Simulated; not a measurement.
# Cl on the Ir(100) surface

Cl atoms on one face of an Ir(100) slab of four planes, one for every nine atoms of the outermost plane. The atoms were relaxed with PBEsol. Deeper planes are drawn paler.

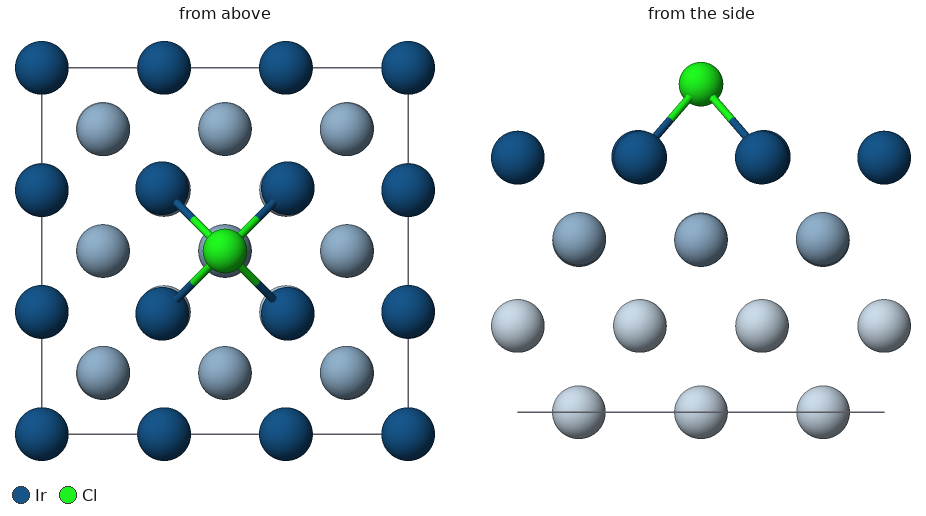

Each Cl sits in a hollow between four atoms, 1.63 Å above the outermost plane of Ir, with Cl–Ir distances of 2.55 Å. Whether another site would be lower in energy isn't told by this run.

Run time: 12 min on 4 threads of Arm Neoverse V2, shared host (relaxation of atoms, PBEsol, Ir36Cl, 37 atoms, k-mesh 4×4×1, cutoff 420 eV).
